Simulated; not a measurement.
**Run report: SiC$_{3}$, single-point calculation**

SiC$_{3}$ (4 atoms in the cell), computed with DFT PBE, scalar-relativistic, plane waves, PAW, no spin polarisation.

The structure was built on a prototype by a generator; it need not be a known phase. It belongs to a series of runs on one base structure; here: TiAl3 (D0_22) type (I4/mmm, No. 139). Figures and captions count atoms from 1; the log counts them from 0 in places.

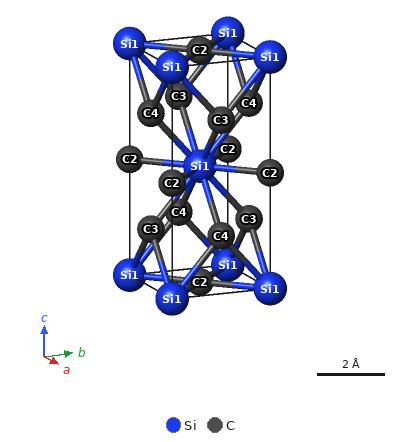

Fig. 1: The input geometry (ball-and-stick view of the cell 2 times as large as that of the calculation, set on its symmetry axes, seen slightly off an axis; atoms are numbered from 1 in the order of the input).

## The input
```yaml
crystal:
  lattice:
    - [-1.6167369468, 1.6167369468, 3.6114124006]
    - [1.6167369468, -1.6167369468, 3.6114124006]
    - [1.6167369468, 1.6167369468, -3.6114124006]
  atoms:
    - { symbol: Si, position: [0.0, 0.0, 0.0] }
    - { symbol: C, position: [0.5, 0.5, 0.0] }
    - { symbol: C, position: [0.25, 0.75, 0.5] }
    - { symbol: C, position: [0.75, 0.25, 0.5] }
basis:
  ecutwfc: 420
kpoints:
  mp_grid: { grid: [8, 8, 8] }
hamiltonian:
  xc: pbe
scf:
  occupations: { method: gaussian, width: 0.1 }
  lower_state_search: "off"
output:
  forces: true
  stress: true
  eigenvalues: true
```

Machine: 1 thread of Intel Xeon (Sapphire Rapids), 192 GiB of memory available, shared host.

Command:
```bash
dft run input.yaml --threads 1 --pin off --max-ram 2560MiB --backend cpu --events-out ev --progress --plain --runs-dir out
```

## Output
```
Engine: dft, x86_64-unknown-linux-gnu
Pseudopotentials: kind: paw
Pseudopotential: Si, paw, valence charge 4, recommended cutoff 420 eV (normal), Si.paw
Pseudopotential: C, paw, valence charge 4, recommended cutoff 420 eV (normal), C.paw
Functional definition: PBE
  parameter kappa = 0.804
  parameter beta = 0.06672455060314922
  exchange = pbe_x(kappa = kappa, mu = beta*pi^2/3)
  correlation = pbe_c(beta = beta)
Crystal: 4 atoms, lattice volume = 37.759 Å³
Basis set: ecut = 420 eV, 705 PW (Γ), exchange–correlation on 60×60×60 points (8 copies of the dense FFT grid, shifted against one another)
Bands: 12, of which v1, the nominal top of the filled ones, is band 8 counted from 1 (7 counted from 0)
Symmetry: 16 space group operations
Space group: I4/mmm (ITA 139), of the structure as read, at distance tolerance 3.4e-5 Å
k-points: 59 of 512
Non-local potential: Si, projectors of the file, l = 0: 2, l = 1: 2, l = 2: 2
Non-local potential: C, projectors of the file, l = 0: 2, l = 1: 2, l = 2: 1
PAW form: soft (Blöchl's): semilocal exchange-correlation on the pseudo side does not see the compensation charge
PAW one-centre angular grid: Si, 110 points (default); XC on 64 Gauss nodes
PAW one-centre angular grid: C, 110 points (default); XC on 64 Gauss nodes
Initial density: superposition of atomic densities (neutral atoms: chi_scale 0, normalization atom), corrected by the library's trained network
Initial wavefunctions: pseudopotential atomic-orbital guess
Functional: x = pbe(κ = 0.804, μ = 0.2195149727645171), c = pbe(β = 0.06672455060314922)
SCF iter   1: F=—  HF=-1375.928693 eV  |F-HF|=—  |Δ(HF+E_count)|=         —  Δρ=4.58e-3  dr2=6.83e-3  ethr=1.77e-3  ⟨swp⟩=5.2  Hψ=4084  notcnv=0
preconditioner: auto → Kerker (q_TF=auto, 2.365 Å⁻¹)  [metal: Δε(μ)=0.028 eV  Ē_g=8.481 eV  σ=0.100 eV  W_gap=0.15  n_scr=10 (ndim 8)  ℏωp=24.2 eV  f_vac=0.000  D(μ)=1.22/eV (n_scr^D=10)]
SCF iter   2: F=—  HF=-1375.927878 eV  |F-HF|=—  |Δ(HF+E_count)|=   8.16e-4  Δρ=2.43e-3  dr2=1.99e-3  ethr=4.27e-5  ⟨swp⟩=1.0  Hψ=1185  notcnv=0
SCF iter   3: F=—  HF=-1375.927613 eV  |F-HF|=—  |Δ(HF+E_count)|=   2.64e-4  Δρ=2.34e-4  dr2=1.07e-5  ethr=1.24e-5  ⟨swp⟩=2.4  Hψ=1077  notcnv=0
SCF iter   4: F=—  HF=-1375.927613 eV  |F-HF|=—  |Δ(HF+E_count)|=   6.22e-7  Δρ=3.15e-5  dr2=3.86e-7  ethr=6.66e-8  ⟨swp⟩=2.5  Hψ=1177  notcnv=0
iter 5 did not close the SCF: its close was put off for the readings that it lacked (scf_convergence_deferred on its scf_iter line)
SCF iter   5: F=-1375.927613 eV  HF=-1375.927613 eV  |F-HF|=9.69e-9  |Δ(HF+E_count)|=   2.88e-8  Δρ=1.03e-5  dr2=3.19e-8  ethr=2.41e-9  ⟨swp⟩=2.3  Hψ=1167  notcnv=0
SCF iter   6: F=-1375.927613 eV  HF=-1375.927613 eV  |F-HF|=1.43e-10  |Δ(HF+E_count)|=   2.04e-9  Δρ=1.20e-6  dr2=6.02e-10  ethr=1.99e-10  ⟨swp⟩=2.2  Hψ=2405  notcnv=0
SCF 1 converged in 6 iterations: F = -1375.927613 eV  dr2 = 6.02e-10
  greatest PAW one-centre occupation: 0.751 electrons in one spin orbital (limit 2), on the C atom at site 3 (counted from 0), in its partial waves of l = 0
SCF converged after 6 iterations
Free energy (F): -1375.927613 eV
Harris-Foulkes:  -1375.927613 eV  (|F-HF|=1.43e-10)
Internal energy: -1375.921297 eV  (E = F + TS)
E sigma→0 (E₀):  -1375.924455 eV
Entropy (-TS):   -0.006316 eV (-1.579 meV/atom)
Fermi energy:    9.683759 eV
--- Per-component energies (eV) ---
  E_band       = 52.003818
  E_kinetic    = 272.082917
  E_local      = -163.342562  (includes V_loc(G=0)·N_el)
  E_nonlocal   = 108.406282
  E_hartree    = 32.965999
  E_xc         = -192.605216
  E_vxc        = -216.562620  (∫ρ·V_xc dr)
  E_paw        = -803.905427  (= ΣΔE_a)
  E_vpaw       = -14.512216  (= ΣTr[D̂ρ^β])
  E_aug_tail   = 0.000013  (compensation charges beyond the density's cutoff)
  E_ewald      = -629.523302
  E_smearing   = -0.006316  (= −TS)
  E_closure    = 0.000000  (closes the sum)
  Σ components = -1375.927613   (vs F -1375.927613, Δ=0.00e0)
--- Forces (eV/Å), atoms counted from 1 ---
  atom   1  Si     0.00000000     0.00000000     0.00000000
  atom   2  C      0.00000000     0.00000000     0.00000000
  atom   3  C     -0.00000000     0.00000000     0.00000000
  atom   4  C      0.00000000     0.00000000     0.00000000
  max |Σ_I F_I| component: 1.39e-17 eV/Å
--- Stress (GPa, compression-positive) ---
      -22.974082       0.000000       0.000000
        0.000000     -22.974082       0.000000
       -0.000000      -0.000000      -9.742414
  P = ⅓ Tr σ = -18.5635 GPa (-185.635 kbar)
--- Band table (eV; the first three rows and the last of 59) ---
  k-point 0: bands = ["-6.9274", "1.7829", "3.1140", "4.4129", "6.5321", "6.5321", "7.0663", "7.0663", "8.7688", "8.9959", "11.1049", "13.2435"]
  k-point 1: bands = ["-6.5416", "1.8950", "3.0277", "3.4932", "5.3883", "5.5273", "5.7187", "8.4116", "10.5715", "10.5816", "11.5266", "12.1780"]
  k-point 2: bands = ["-5.3948", "1.4947", "1.7973", "3.6128", "4.0071", "4.6273", "4.9918", "7.1280", "11.3081", "12.3654", "13.0484", "13.2767"]
  k-point 58: bands = ["-4.5592", "-4.3753", "3.7772", "4.5588", "4.5588", "6.5952", "10.5568", "10.5568", "10.9774", "11.4241", "12.9771", "13.7636"]
```

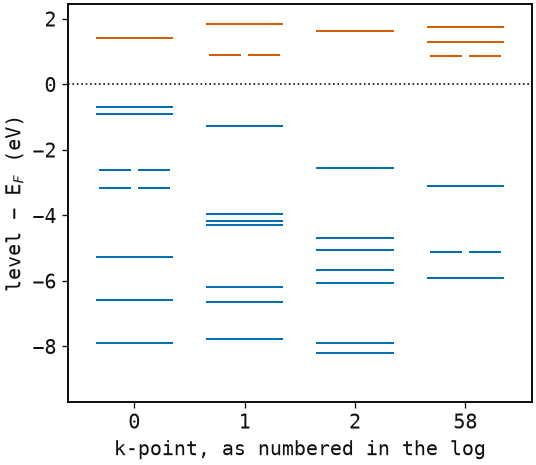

Fig. 2: Kohn–Sham levels near the Fermi level (dotted) at the few k-points that the log prints; levels within 0.02 eV of each other stand side by side. The system is metallic on the full mesh.

## Key numbers

| quantity | value |
| --- | --- |
| outcome | converged |
| space group (tolerance 0.01 Å) | I4/mmm (139) |
| electrons treated | 16 |
| free energy | −1375.9276 eV |
| Fermi energy | 9.684 eV |
| gap on the k-point mesh | none (metallic) |
| pressure | −18.56 GPa |
| largest force (length of the vector) | under 0.001 eV/Å |
| wall time | 2.7 s |
| peak memory | 0.35 GiB |
